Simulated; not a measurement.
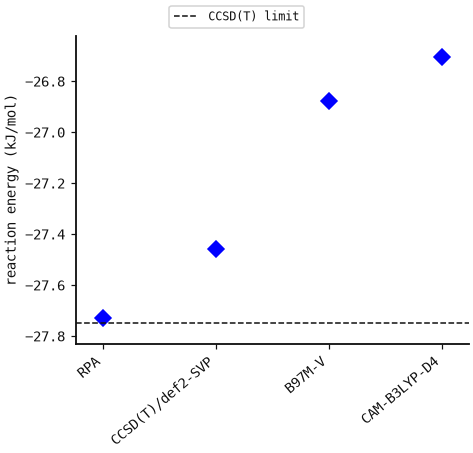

Electronic reaction energy of GeSi₂H₈ ([SiH3][SiH2][GeH3]) + GeH₄S ([SH][GeH3]) → Ge₂H₆S ([GeH3][S][GeH3]) + Si₂H₆ ([SiH3][SiH3]) (SMILES in brackets) at several levels (functionals in def2-TZVPP unless a basis is named), isolated molecules at PBE0-D4 triple-zeta geometries, minima by their frequencies, no zero-point or thermal terms. The line is frozen-core CCSD(T) at the basis limit (MP2 extrapolated from triple and quadruple zeta, plus CCSD(T) less MP2 in a smaller set). RPA holds a correlation term that converges slowly with the basis, so part of the distance to the limit is basis error. The distance of CCSD(T)/def2-SVP to the limit includes basis error.

> What do zero-point energy and temperature add?

Zero-point change 0.8 kJ/mol; at 298.15 K and 1 bar the CCSD(T) limit plus thermal terms gives an enthalpy of reaction of −27.5 and a free energy of −21.4 kJ/mol (harmonic PBE0-D4 modes, ideal gas).

> Give the values.

| level | kJ/mol | less CCSD(T) limit |
| --- | --- | --- |
| RPA | −27.7 | 0.0 |
| CCSD(T)/def2-SVP | −27.5 | 0.3 |
| B97M-V | −26.9 | 0.9 |
| CAM-B3LYP-D4 | −26.7 | 1.0 |
| CCSD(T) limit | −27.7 | 0.0 |

Known limits of this run: no scalar relativity up to krypton; outer-core shells are correlated without core-valence functions, which makes the correlated values less sure.
